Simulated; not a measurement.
**Molecular dynamics of CH₈BFSi₂ (part 1 of 2)**

- system: CH₈BFSi₂
- method: UKS PBE0-D4/STO-3G

One setting was made poor on purpose. It belongs to a series of runs on one base structure; here: dynamics from the start. Figures and captions count atoms from 1; the log counts them from 0 in places.

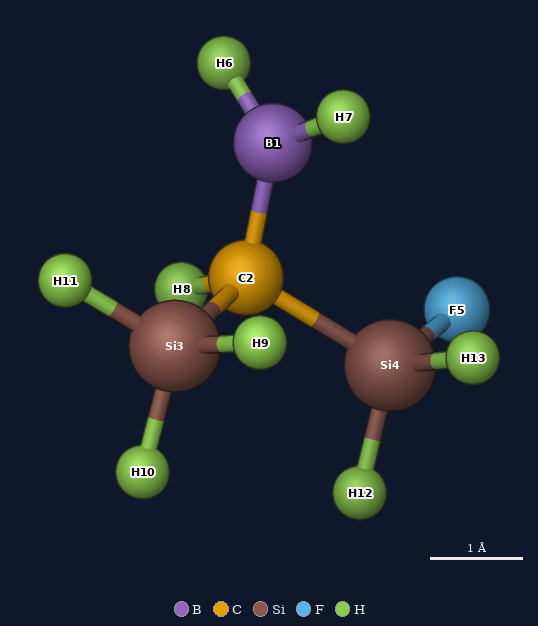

*The input geometry (ball-and-stick view, seen at a tilt; atoms are numbered from 1 in the order of the input).*

The input:
```yaml
crystal:
  periodic: [false, false, false]
  atoms:
    - { symbol: B, position_ang: [-1.519258, 0.563743, -0.456582] }
    - { symbol: C, position_ang: [-0.121849, -0.049493, -0.575014] }
    - { symbol: Si, position_ang: [-0.069019, -1.557787, 0.557211] }
    - { symbol: Si, position_ang: [1.212438, 1.147051, -0.002934] }
    - { symbol: F, position_ang: [1.215096, 2.488063, -0.949089] }
    - { symbol: H, position_ang: [-2.260463, 0.601656, -1.365467] }
    - { symbol: H, position_ang: [-1.884466, 1.000071, 0.571] }
    - { symbol: H, position_ang: [0.103884, -0.385572, -1.592229] }
    - { symbol: H, position_ang: [-0.253522, -1.160929, 1.931574] }
    - { symbol: H, position_ang: [1.216304, -2.20251, 0.423735] }
    - { symbol: H, position_ang: [-1.098038, -2.502624, 0.196017] }
    - { symbol: H, position_ang: [2.507115, 0.500723, -0.098215] }
    - { symbol: H, position_ang: [0.972278, 1.522908, 1.374892] }
magnetization:
  spin_polarized: true
basis:
  gaussian: { orbitals: STO-3G }
hamiltonian:
  xc: pbe0
  dispersion: d4
md:
  timestep: 2.0
  n_steps: 40
  ensemble: nvt_nose_hoover
  temperature: 2000.0
  initial_velocities: maxwell_boltzmann
  seed: 715489
  nose_hoover: { tau: 20.0, chain_length: 1 }
```

Run as:
```bash
dft run input.yaml --threads 1 --pin off --max-ram 2048MiB --backend cpu --events-out ev --progress --plain --runs-dir out
```

Output:
```
Engine: dft, aarch64-unknown-linux-gnu
Functional definition: PBE0
  parameter a = 0.25
  parameter kappa = 0.804
  parameter beta = 0.06672455060314922
  exchange = (1 - a)*pbe_x(kappa = kappa, mu = beta*pi^2/3) + a*exact_x
  correlation = pbe_c(beta = beta)
570 factors; integrals over basis functions are off by at most 1.5e-5 eV
mean field evaluation 1: about -20059.8959 eV, gradient 1.7e1 eV
mean field evaluation 2: about -20060.5813 eV, gradient 1.5e1 eV
mean field evaluation 4: about -20062.0794 eV, gradient 3.9e-1 eV
mean field evaluation 8: about -20062.0358 eV, gradient 1.3e-2 eV
mean field -20062.03576742 eV, -737.2662159166 hartree, gradient 2.7e-5 eV, S^2 0.000000; 0 other end points of the search recorded, 0 dependent functions left out
the calculation of the forces begins
reference -20062.03578432 eV, -737.2662165375 hartree; 28, 28 occupied and 13, 13 virtual orbitals, 570 factors
md step     0: t =     0.00 fs  T =  2000.0 K  F+E_penalty+E_count = -20062.29910271 eV  E_kin = 2.843720 eV  conserved = -20059.45538274 eV  (24 SCF iters)
these checks for a lower state are left out or cut short: starts, cluster_reference, orbital_swaps, neighbouring_geometries, increment
570 factors; integrals over basis functions are off by at most 1.5e-5 eV
mean field evaluation 16: about -20060.5861 eV, gradient 7.7e-2 eV
mean field -20060.54844080 eV, -737.2115576712 hartree, gradient 1.5e-5 eV, S^2 0.000000; 0 other end points of the search recorded, 0 dependent functions left out
[... from here on the field's lines of each further geometry are left out, up to the last ...]
md step     1: t =     2.00 fs  T =  1342.5 K  F+E_penalty+E_count = -20060.81195498 eV  E_kin = 1.908891 eV  conserved = -20058.90463456 eV  (25 SCF iters, 9 dispersion substeps)
md step     2: t =     4.00 fs  T =  1414.2 K  F+E_penalty+E_count = -20061.29555158 eV  E_kin = 2.010864 eV  conserved = -20059.29904462 eV  (25 SCF iters, 9 dispersion substeps)
md step     3: t =     6.00 fs  T =   939.7 K  F+E_penalty+E_count = -20060.44096848 eV  E_kin = 1.336071 eV  conserved = -20059.14035833 eV  (25 SCF iters, 9 dispersion substeps)
md step     4: t =     8.00 fs  T =   632.9 K  F+E_penalty+E_count = -20059.91910906 eV  E_kin = 0.899897 eV  conserved = -20059.08018902 eV  (25 SCF iters, 9 dispersion substeps)
md step     5: t =    10.00 fs  T =   912.8 K  F+E_penalty+E_count = -20060.42202145 eV  E_kin = 1.297914 eV  conserved = -20059.22553275 eV  (26 SCF iters, 9 dispersion substeps)
md step     6: t =    12.00 fs  T =  1086.0 K  F+E_penalty+E_count = -20060.57229394 eV  E_kin = 1.544070 eV  conserved = -20059.19713836 eV  (26 SCF iters, 9 dispersion substeps)
md step     7: t =    14.00 fs  T =  1305.4 K  F+E_penalty+E_count = -20060.83180219 eV  E_kin = 1.856059 eV  conserved = -20059.24077618 eV  (25 SCF iters, 9 dispersion substeps)
md step     8: t =    16.00 fs  T =  1420.7 K  F+E_penalty+E_count = -20060.84130304 eV  E_kin = 2.020080 eV  conserved = -20059.20941363 eV  (26 SCF iters, 9 dispersion substeps)
md step     9: t =    18.00 fs  T =  1480.5 K  F+E_penalty+E_count = -20060.81009353 eV  E_kin = 2.105058 eV  conserved = -20059.23636732 eV  (25 SCF iters, 9 dispersion substeps)
md step    10: t =    20.00 fs  T =  1211.8 K  F+E_penalty+E_count = -20060.09373076 eV  E_kin = 1.722971 eV  conserved = -20059.04557245 eV  (25 SCF iters, 9 dispersion substeps)
md step    11: t =    22.00 fs  T =  1303.0 K  F+E_penalty+E_count = -20060.29756324 eV  E_kin = 1.852653 eV  conserved = -20059.26705464 eV  (26 SCF iters, 9 dispersion substeps)
md step    12: t =    24.00 fs  T =  1571.5 K  F+E_penalty+E_count = -20060.50343393 eV  E_kin = 2.234498 eV  conserved = -20059.27322583 eV  (25 SCF iters, 9 dispersion substeps)
md step    13: t =    26.00 fs  T =  1800.8 K  F+E_penalty+E_count = -20060.46910869 eV  E_kin = 2.560528 eV  conserved = -20059.13696609 eV  (25 SCF iters, 9 dispersion substeps)
md step    14: t =    28.00 fs  T =  1973.8 K  F+E_penalty+E_count = -20060.58110059 eV  E_kin = 2.806400 eV  conserved = -20059.25954857 eV  (25 SCF iters, 9 dispersion substeps)
md step    15: t =    30.00 fs  T =  2155.1 K  F+E_penalty+E_count = -20060.33569306 eV  E_kin = 3.064301 eV  conserved = -20059.03755118 eV  (25 SCF iters, 9 dispersion substeps)
md step    16: t =    32.00 fs  T =  1905.9 K  F+E_penalty+E_count = -20059.67236692 eV  E_kin = 2.709966 eV  conserved = -20059.00300766 eV  (26 SCF iters, 9 dispersion substeps)
md step    17: t =    34.00 fs  T =  1480.9 K  F+E_penalty+E_count = -20058.41486626 eV  E_kin = 2.105671 eV  conserved = -20058.58143165 eV  (26 SCF iters, 9 dispersion substeps)
md step    18: t =    36.00 fs  T =  2594.1 K  F+E_penalty+E_count = -20060.07018428 eV  E_kin = 3.688510 eV  conserved = -20058.93970589 eV  (25 SCF iters, 9 dispersion substeps)
md step    19: t =    38.00 fs  T =  2141.2 K  F+E_penalty+E_count = -20058.90503167 eV  E_kin = 3.044466 eV  conserved = -20058.74082358 eV  (25 SCF iters, 9 dispersion substeps)
md step    20: t =    40.00 fs  T =  2307.9 K  F+E_penalty+E_count = -20058.80045998 eV  E_kin = 3.281502 eV  conserved = -20058.69361118 eV  (24 SCF iters, 9 dispersion substeps)
md step    21: t =    42.00 fs  T =  3214.3 K  F+E_penalty+E_count = -20059.89914526 eV  E_kin = 4.570329 eV  conserved = -20058.85137729 eV  (25 SCF iters, 9 dispersion substeps)
md step    22: t =    44.00 fs  T =  2432.8 K  F+E_penalty+E_count = -20057.97175556 eV  E_kin = 3.459088 eV  conserved = -20058.35523281 eV  (26 SCF iters, 9 dispersion substeps)
md step    23: t =    46.00 fs  T =  2789.3 K  F+E_penalty+E_count = -20058.69115538 eV  E_kin = 3.966051 eV  conserved = -20058.83940492 eV  (26 SCF iters, 9 dispersion substeps)
md step    24: t =    48.00 fs  T =  2987.7 K  F+E_penalty+E_count = -20058.58718523 eV  E_kin = 4.248075 eV  conserved = -20058.72281249 eV  (27 SCF iters, 9 dispersion substeps)
md step    25: t =    50.00 fs  T =  3008.5 K  F+E_penalty+E_count = -20058.62842785 eV  E_kin = 4.277703 eV  conserved = -20058.97325272 eV  (27 SCF iters, 9 dispersion substeps)
md step    26: t =    52.00 fs  T =  2612.9 K  F+E_penalty+E_count = -20057.36051577 eV  E_kin = 3.715222 eV  conserved = -20058.45407952 eV  (26 SCF iters, 9 dispersion substeps)
md step    27: t =    54.00 fs  T =  3250.8 K  F+E_penalty+E_count = -20058.48115224 eV  E_kin = 4.622191 eV  conserved = -20058.82904953 eV  (27 SCF iters, 9 dispersion substeps)
md step    28: t =    56.00 fs  T =  3729.6 K  F+E_penalty+E_count = -20059.17773842 eV  E_kin = 5.302911 eV  conserved = -20058.97598102 eV  (27 SCF iters, 9 dispersion substeps)
md step    29: t =    58.00 fs  T =  2981.9 K  F+E_penalty+E_count = -20057.61494193 eV  E_kin = 4.239785 eV  conserved = -20058.52999048 eV  (27 SCF iters, 11 dispersion substeps)
md step    30: t =    60.00 fs  T =  3446.0 K  F+E_penalty+E_count = -20058.89866652 eV  E_kin = 4.899743 eV  conserved = -20059.15042958 eV  (27 SCF iters, 11 dispersion substeps)
md step    31: t =    62.00 fs  T =  3264.4 K  F+E_penalty+E_count = -20058.56166997 eV  E_kin = 4.641505 eV  conserved = -20059.00437288 eV  (27 SCF iters, 11 dispersion substeps)
md step    32: t =    64.00 fs  T =  2347.8 K  F+E_penalty+E_count = -20057.28860790 eV  E_kin = 3.338248 eV  conserved = -20058.93252565 eV  (27 SCF iters, 11 dispersion substeps)
md step    33: t =    66.00 fs  T =  2415.9 K  F+E_penalty+E_count = -20057.46321426 eV  E_kin = 3.435090 eV  conserved = -20058.90650380 eV  (27 SCF iters, 11 dispersion substeps)
md step    34: t =    68.00 fs  T =  2201.1 K  F+E_penalty+E_count = -20057.23105039 eV  E_kin = 3.129630 eV  conserved = -20058.86693433 eV  (28 SCF iters, 11 dispersion substeps)
md step    35: t =    70.00 fs  T =  2043.3 K  F+E_penalty+E_count = -20057.42206074 eV  E_kin = 2.905341 eV  conserved = -20059.17214335 eV  (27 SCF iters, 11 dispersion substeps)
md step    36: t =    72.00 fs  T =  2261.0 K  F+E_penalty+E_count = -20057.71967265 eV  E_kin = 3.214785 eV  conserved = -20059.04570302 eV  (27 SCF iters, 11 dispersion substeps)
md step    37: t =    74.00 fs  T =  2668.2 K  F+E_penalty+E_count = -20058.52855332 eV  E_kin = 3.793749 eV  conserved = -20059.13396025 eV  (26 SCF iters, 11 dispersion substeps)
md step    38: t =    76.00 fs  T =  2762.8 K  F+E_penalty+E_count = -20058.89855820 eV  E_kin = 3.928319 eV  conserved = -20059.18922903 eV  (26 SCF iters, 11 dispersion substeps)
md step    39: t =    78.00 fs  T =  2439.5 K  F+E_penalty+E_count = -20058.53000988 eV  E_kin = 3.468696 eV  conserved = -20059.08208395 eV  (25 SCF iters, 11 dispersion substeps)
the calculation of the forces begins
reference -20057.96312750 eV, -737.1165491599 hartree; 28, 28 occupied and 13, 13 virtual orbitals, 572 factors
572 factors; integrals over basis functions are off by at most 3.8e-5 eV
mean field -20057.96310975 eV, -737.1165485077 hartree, gradient 2.3e-5 eV, S^2 0.000000; 1 other end points of the search recorded, 0 dependent functions left out
the calculation of the forces begins
reference -20057.96312750 eV, -737.1165491599 hartree; 28, 28 occupied and 13, 13 virtual orbitals, 572 factors
md step    40: t =    80.00 fs  T =  2224.1 K  F+E_penalty+E_count = -20058.21268418 eV  E_kin = 3.162373 eV  conserved = -20058.87822689 eV  (26 SCF iters, 11 dispersion substeps)
```

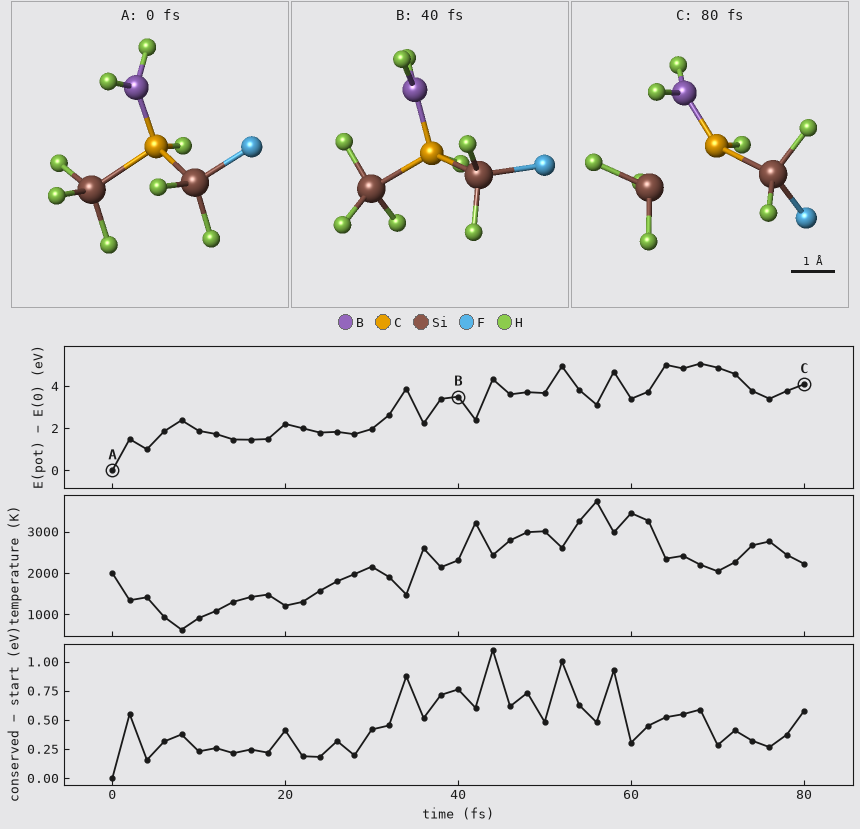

*Frames of the molecular dynamics (ball-and-stick, seen at a tilt) above the curves, on which the letters mark them.*

The trajectory kept here has 41 frames over 80 fs. The temperature starts at 2000 K, ranges from 633 to 3730 K and averages 2733 K over the second half. The potential energy ends 4.086 eV above its first value. The conserved quantity stays within 1.1 eV. After an unweighted best fit of the last frame on the first, the root-mean-square displacement is 1.34 Å, and H12 has moved furthest (2.27 Å).

The PBE0-D4/STO-3G dynamics run behind this (13 atoms in its input) took 3 min (wall time) on one thread of Arm Neoverse V1, with a peak memory of 0.15 GiB. The host was shared, and the program was a development build.
